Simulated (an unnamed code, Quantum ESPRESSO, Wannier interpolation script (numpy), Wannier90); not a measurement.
# Turning the moments of free-standing triangular W monolayer, spacing 3.069 A

Aim: see how the Hall vector of free-standing triangular W monolayer, spacing 3.069 A follows the direction of the moments.

Program: the unnamed code. Level of theory: PBE, plane waves, spinors with spin–orbit coupling; Wannier interpolation. Results are calculated unless marked as measured.

### Step 1. Starting point

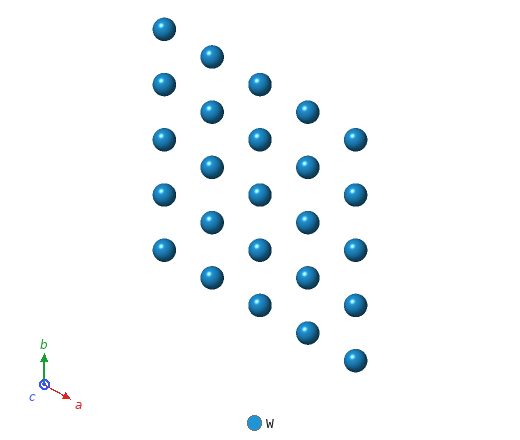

The starting structure, seen from above (tungsten blue). 4×4×1 cells are drawn. Some periodic images of atoms are drawn too.

The cell holds 1 atom: 1 W. Cell: a = 3.069 Å, b = 3.069 Å, c = 14.000 Å, α = 90.0°, β = 90.0°, γ = 120.0°. model lattice. Vacuum lies along c.

 

### Step 2. SCF on spinors, the unnamed code

Without spin–orbit coupling the anomalous Hall conductivity of a collinear magnet vanishes, so the run uses two-component states. It also sets the energy scale for the windows of the Wannier step. With the coupling on, the direction of the moments lowers the symmetry and decides which components may be finite. A path through the zone is solved too, as a test for the model.

Starting order: parallel moments, majority spin along (0.00, 0.00, 1.00).

The input, input.yaml:

```yaml
crystal:
  lattice:
    - [3.069, 0.0, 0.0]
    - [-1.5345, 2.657832, 0.0]
    - [0.0, 0.0, 14.0]
  atoms:
    - { symbol: W, position: [0.0, 0.0, 0.5], spin: 1.0, spin_axis: [0.0, 0.0, 1.0] }
kpoints:
  mp_grid: { grid: [8, 8, 1] }
  band_path:
    path:
      - [0.0, 0.0, 0.0]
      - [0.4999999975, 3.4e-09, 0.0]
      - [0.3333333317, 0.3333333384, 0.0]
      - [0.0, 0.0, 0.0]
    npoints: 15
scf:
  occupations: { method: fermi_dirac, width: 0.05 }
  n_extra_bands: 14
  max_iter: 120
hamiltonian:
  xc: pbe
  pseudopotentials: { kind: nc_fr }
magnetization:
  noncollinear: true
  spin_orbit: true
basis:
  ecutwfc: 810.0
output:
  write_bands: true
  eigenvalues: true
checkpoint:
  write: ck
```

Started as:

```bash
$ dft run input.yaml --threads 2 --pin off --max-ram 6144MiB --backend cpu --events-out ev --progress --plain --runs-dir out
```

Numbers of over 12 decimals in the logs are rounded to 6 here.

The program printed:

```text
Warning: basis.ecutwfc = 810 eV is below the records' recommended 1006.821291 eV, and the density's cutoff is lower with it unless basis.ecutrho_ratio is high enough to keep the records' density cutoff: compare with a run at a higher cutoff
scf.n_extra_bands = 14 over 14 filled bands (N_el = 14.0): the run solves 28 bands
Engine: dft, aarch64-unknown-linux-gnu
Pseudopotentials: kind: nc_fr
[...]
k-point 0: bands = [... 10 lower, -2.5315, -1.3969, -1.1517, -1.0562, -0.7473, -0.4987, -0.4828, 0.1260, ... 10 higher]
  k-point 1: bands = [... 10 lower, -2.3651, -1.5306, -1.3060, -1.0663, -0.7812, -0.5636, -0.4521, -0.2903, ... 10 higher]
  k-point 2: bands = [... 10 lower, -2.1451, -1.8649, -1.7572, -1.6773, -1.2487, -0.2719, 0.4581, 0.5132, ... 10 higher]
  k-point 9: bands = [... 10 lower, -2.0876, -1.7886, -1.3849, -1.2705, -1.0133, -0.9663, -0.4963, 0.7916, ... 10 higher]
[key lines of the parts left out:]
SCF converged after 24 iterations
Magnetization: |M| = 1.0251 μB,  M = (+0.0000, +0.0000, +1.0251) μB
Free energy (F): -2063.868333 eV
Fermi energy:    -1.081434 eV
```

Wall time 43 s (2 threads of Arm Neoverse V2, shared host); peak memory 0.69 GiB; 85 s of CPU time.

Numbers from this step:

```yaml
fermi_energy: -1.081 eV
magnetization: 1.025 μB
```

The run ends ferromagnetic, in the typed pattern.

The cutoff lies under the one recommended for these potentials, to save time; total energies need not be converged at it.

### Step 3. Wannier functions

The dense sums are done on a tight-binding model made from this coarse mesh. The frozen window covers the Fermi energy, where the model has to be best; the outer window reaches high to give the trial orbitals states to project on.

Trial orbitals: W 6s, W 6p and W 5d (18 spinor functions). The windows are counted from the Fermi energy of the run before: outer to 38.0 eV above it, frozen to 3.0 eV.

input.yaml, the sections that differ from step 2:

```yaml
kpoints:
  mp_grid: { grid: [8, 8, 1] }
checkpoint:
  read: ck
  post_process_only: true
output:
  wannier:
    kmesh: [5, 5, 1]
    projections:
      - { species: W, l: s, shell: 6 }
      - { species: W, l: p, shell: 6 }
      - { species: W, l: d, shell: 5 }
    seedname: w
    disentanglement: { window: [-6.8, 36.92], frozen_window: [-6.8, 1.92] }
# crystal, scf, hamiltonian, magnetization, basis: as in step 2
```

The program printed:

```text
[...]
W: the file doesn't list 6p, so it is added from the neutral free atom
[...]
Crystal: 1 atoms, lattice volume = 114.196 Å³
Basis set: ecut = 810 eV, 5939 PW (Γ)
Bands: 28, of which v1, the nominal top of the filled ones, is band 14 counted from 1 (13 counted from 0)
Symmetry: 12 space group operations + 12 with time reversal
[...]
k-points: 10 of 64 (time reversal used)
[...]
--- Band table (eV; the first three rows and the last of 10) ---
  k-point 0: bands = [... 10 lower, -2.5315, -1.3969, -1.1517, -1.0562, -0.7473, -0.4987, -0.4828, 0.1260, ... 10 higher]
  k-point 1: bands = [... 10 lower, -2.3651, -1.5306, -1.3060, -1.0663, -0.7812, -0.5636, -0.4521, -0.2903, ... 10 higher]
  k-point 2: bands = [... 10 lower, -2.1451, -1.8649, -1.7572, -1.6773, -1.2487, -0.2719, 0.4581, 0.5132, ... 10 higher]
  k-point 9: bands = [... 10 lower, -2.0876, -1.7886, -1.3849, -1.2705, -1.0133, -0.9663, -0.4963, 0.7916, ... 10 higher]
[key lines of the parts left out:]
Magnetization: |M| = 1.0251 μB,  M = (+0.0000, +0.0000, +1.0251) μB
Free energy (F): -2063.868333 eV
Fermi energy:    -1.081434 eV
```

It took 3.4 min on 2 threads; peak memory 1.7 GiB; 6.7 min of CPU time.

The run wrote the overlaps, projections and energies for the next step.

### Step 4. Sums over the zone

Now the model is summed over the zone. Several meshes show the convergence; the finer ones use the symmetry of the state to skip equivalent points.

A script picks the subspace from the projections, lowers the spread by a short descent, and takes spin and orbital operators from the orthonormalised projections. Pairs of states closer than 0.02 eV are damped in the spin and orbital sums (the key broadening serves the optics alone). Meshes are rounded to multiples of the Wannier mesh, and the results are averaged over the point group, which imposes its zeros and equalities. The tops of the windows are set anew from the energies on the Wannier mesh. The cell holds 14.0 Å along the normal, vacuum included. Logs give S/cm of that cell; tables and results give the sheet's conductance, and components with a current or field along the normal have no meaning. The axis is that of the majority spin, which the programs print as a positive magnetization.

The input, berry.in:

```
seed = w
model = projections
fermi_energy = -1.08143
temperature = 300
threads = 2
electrons = 6
moments = -0.000 -0.000 0.534
meshes = 60 60 1  130 130 1  195 195 1
reduce_mesh = true
outer_window = -6.8 36.87
frozen_window = -6.8 1.92
subspace_iterations = 15
spread_steps = 150
start = atomic
broadening = 0.05
plane = -0.5 -0.5 -0.0  1 0 0  0 1 0
plane_points = 61
node_window = 0.2
node_mesh = 14
tight_binding_limit = true
bands_file = bands.tsv
path = 0 0 0  0.5 3.4e-09 0  0.33333333 0.33333334 0  0 0 0
check_window = 1.5
```

Started as:

```bash
$ python berry.py berry.in
```

The program printed:

```text
Wannier interpolation of Berry-phase quantities

 bands 149, functions 18, k-points 25 (5 5 1), neighbours 8
 states in the outer window: 119 to 140; frozen: 10 to 14
 subspace: Omega_I = 17.8191 A^2 after 15 iterations; least singular value of the projections 9.09e-02; spread descent 150 steps; share on the trial orbitals 0.9409
 total spread 23.5556 A^2
   n      centre (A)                     spread (A^2)
   1   -0.1797    0.1551    6.0674     1.3334
   2    0.3340    0.0891    7.8774     1.3654
   3   -0.1950    0.1688    7.9700     1.3125
   4    0.4157    0.1037    6.1571     1.3361
   5    0.7127    0.1159    6.7130     1.2952
   6   -0.5929    0.0769    7.5205     1.2712
[...]
sums are averaged over 24 operations of the point group (12 with time reversal)
 Fermi level of the model for 6 electrons at 300 K: -1.1190 eV (-38 meV from the typed one)

 bands on the path within 1.5 eV of the Fermi level: miss against the run's own, r.m.s. 24.0 meV, largest 124 meV (646 levels)
 model ready after 4 s

 anomalous Hall conductivity at the Fermi level (S/cm)
   mesh            T = 0: yz          zx          xy    |  T: yz          zx          xy       seconds   points summed
   60   60    1          0.0         0.0      -690.6  |         0.0         0.0      -622.5       0.9      3600
  130  130    1          0.0         0.0      -695.4  |         0.0         0.0      -639.7       0.5      1750
  195  195    1          0.0         0.0      -690.5  |         0.0         0.0      -642.9       0.9      3675
 mesh 60 60 1: spin Hall z:xy x:yz y:zx     -75.5      15.3      90.2; orbital    1329.0    -219.4    1075.2; Nernst   0.000   0.000   1.807
 mesh 130 130 1: spin Hall z:xy x:yz y:zx     -79.8      15.6      91.0; orbital    1322.0    -218.3    1065.1; Nernst   0.000   0.000   1.797
 mesh 195 195 1: spin Hall z:xy x:yz y:zx     -79.8      15.6      91.0; orbital    1322.2    -218.3    1065.5; Nernst   0.000   0.000   1.897
 without the off-diagonal position elements, mesh 130 130 1, at T:         0.0         0.0      -632.9
 largest part removed by the averaging on the shifted mesh 60 60 1 (noise of model and mesh): ahc 0, shc 38, ohc 30

 at the Fermi level, T = 300 K: states below 6.000, density of states 2.986 /eV a cell
 anomalous Nernst conductivity yz zx xy (A/(m K)):     0.000     0.000     1.897
 plasma energies xx yy zz (eV):    3.488    3.488    0.000
 spin moment of the model (muB):    0.000    0.000    1.009
 orbital moment about the atoms (muB):   0.0000   0.0000  -0.0338
 spin Hall conductivity ((hbar/e) S/cm); rows current, columns field
   x         0.0        0.0        0.0
             0.0        0.0       15.6
             0.0      -91.0        0.0
   y         0.0        0.0      -15.6
             0.0        0.0        0.0
            91.0        0.0        0.0
   z         0.0      -79.8        0.0
            79.8        0.0        0.0
             0.0        0.0        0.0
 orbital (atom-centred) Hall conductivity ((hbar/e) S/cm); rows current, columns field
   x         0.0        0.0        0.0
             0.0        0.0     -218.3
             0.0    -1065.5        0.0
   y         0.0        0.0      218.3
             0.0        0.0        0.0
          1065.5        0.0        0.0
   z         0.0     1322.2        0.0
         -1322.2        0.0        0.0
             0.0        0.0        0.0
[...]
curvature map on 61 x 61 points: largest |Omega| x y z (A^2)        0.1        0.2      128.6

 touching points of neighbouring bands within 0.2 eV: 1 found (0 s; the search isn't exhaustive)
    k (fractional)              lower band  E-EF (eV)  Chern number
   0.3619   0.4299   0.0000        6       0.110 line or unresolved

 done after 8 s
```

The job ended after 8.2 s (2 threads; peak memory 0.37 GiB; 11 s of CPU time).

Counting electrons on the dense mesh moves the Fermi energy by -38 meV from the typed one; the mesh and smearing of the self-consistent run and the miss of the model all enter. All sums of the script use the moved value.

The model follows the run's bands within 1.5 eV of the Fermi energy to 24 meV r.m.s. and 124 meV at worst, inside the 50 and 400 meV that were set as limits.

On the meshes from coarse to fine the Hall conductance at 300 K reads -2.250, -2.312 and -2.323 e²/h. The last step changes it by under 1 %, so at the Fermi energy the sum has settled for this model.

On the meshes from coarse to fine the spin Hall component z:xy at 300 K reads -0.273, -0.288 and -0.288 (hbar/e) e²/h. The last step changes it by under 1 %, so at the Fermi energy the sum has settled for this model.

T = 300 K, mesh [195, 195, 1]. The anomalous Hall conductivity, xy by shift of the Fermi energy, zero at the neutral filling:

```csv
shift of the Fermi energy (eV),"anomalous Hall conductivity, xy (e²/h)"
-1.4,1.60
-1.2,-1.38
-1.0,2.10
-0.8,2.62
-0.6,3.51
-0.4,1
-0.2,0.131
0.0,-2.32
0.2,-0.343
0.4,1.12
0.6,-1.40
0.8,0.209
1.0,0.685
1.2,1.06
1.4,-0.0930
```

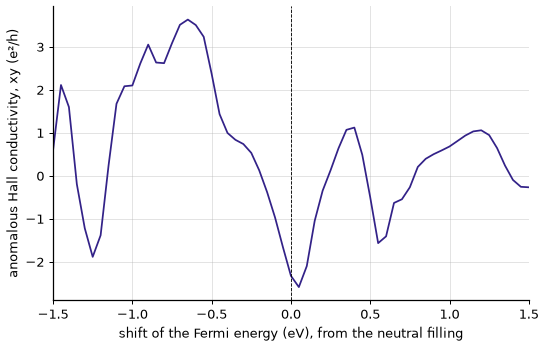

Anomalous Hall conductivity, xy, plotted against shift of the Fermi energy.

T = 300 K, mesh [195, 195, 1]. Table of spin Hall conductivity, z:xy by shift of the Fermi energy, zero at the neutral filling:

```csv
shift of the Fermi energy (eV),"spin Hall conductivity, z:xy ((hbar/e) e²/h)"
-1.4,-0.592
-1.2,-0.459
-1.0,0.832
-0.8,0.327
-0.6,-0.750
-0.4,-1.2
-0.2,-1.24
0.0,-0.288
0.2,0.209
0.4,-0.316
0.6,-0.474
0.8,-0.168
1.0,0.243
1.2,0.537
1.4,0.173
```

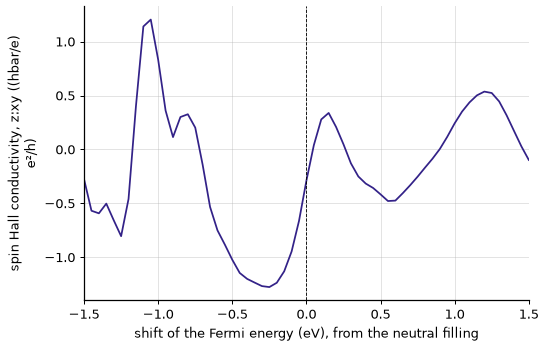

Spin Hall conductivity, z:xy against shift of the Fermi energy.

### Step 5. Self-consistent run, the unnamed code

The moments are set along another axis, and the chain is run anew.

Starting order: parallel moments, majority spin along (1.00, 0.00, 0.00).

input.yaml, the sections that differ from step 3:

```yaml
crystal:
  lattice:
    - [3.069, 0.0, 0.0]
    - [-1.5345, 2.657832, 0.0]
    - [0.0, 0.0, 14.0]
  atoms:
    - { symbol: W, position: [0.0, 0.0, 0.5], spin: 1.0, spin_axis: [1.0, 0.0, 0.0] }
kpoints:
  mp_grid: { grid: [8, 8, 1] }
  band_path:
    path:
      - [0.0, 0.0, 0.0]
      - [0.4999999975, 3.4e-09, 0.0]
      - [0.3333333317, 0.3333333384, 0.0]
      - [0.0, 0.0, 0.0]
    npoints: 15
output:
  write_bands: true
  eigenvalues: true
checkpoint:
  write: ck
# scf, hamiltonian, magnetization, basis: as in step 3
```

Started as:

```bash
$ dft run input.yaml --threads 2 --pin off --max-ram 6144MiB --backend cpu --events-out ev --progress --plain --runs-dir out
```

The program printed:

```text
[...]
Crystal: 1 atoms, lattice volume = 114.196 Å³
Basis set: ecut = 810 eV, 5939 PW (Γ)
Bands: 28, of which v1, the nominal top of the filled ones, is band 14 counted from 1 (13 counted from 0)
Symmetry: 4 space group operations + 4 with time reversal
[...]
k-points: 21 of 64
Projection manifold: j_resolved (fully-relativistic pseudo-atomic orbitals)
[...]
k-point 0: bands = [... 10 lower, -2.5193, -1.2923, -1.2917, -1.0421, -0.5719, -0.5667, -0.4861, 0.1277, ... 10 higher]
  k-point 1: bands = [... 10 lower, -2.3531, -1.5153, -1.3083, -0.9840, -0.8841, -0.5058, -0.4170, -0.2847, ... 10 higher]
  k-point 2: bands = [... 10 lower, -2.1441, -1.9110, -1.6731, -1.5354, -1.3970, -0.2281, 0.3894, 0.7279, ... 10 higher]
  k-point 20: bands = [... 10 lower, -2.2644, -2.2288, -2.0728, -1.8435, -1.1365, -0.5275, -0.2453, 0.6641, ... 10 higher]
[key lines of the parts left out:]
SCF converged after 24 iterations
Magnetization: |M| = 1.0596 μB,  M = (+1.0596, -0.0000, +0.0000) μB
Free energy (F): -2063.872017 eV
Fermi energy:    -1.084748 eV
```

Run time: 63 s. Hardware: 2 threads; peak memory 0.76 GiB.

Read from the output:

```yaml
fermi_energy: -1.085 eV
magnetization: 1.060 μB
```

The run ends ferromagnetic, in the typed pattern.

(Part 1 of 2 ends here.)

[Logs and program files are shortened in this print: banners, set-up blocks, solver, clock and traceback lines can be left out without a mark of their own.]

[Logs are printed without paths, hosts, clocks, repeated set-up lines and the standing remarks that a program may print on its own settings, such as how far it seeks lower states.]

[Hosts, paths, dates, database ids (printed as entryN), source tags and the programs' standing remarks are cut or masked in the printed files.]

[Where a cell is said to come from a database of computed structures, the database is the Materials Project.]

[Lattice constants of own cells that a recipe calls measured were typed without a cited source.]

[This study's Quantum ESPRESSO runs used version 7.5.]
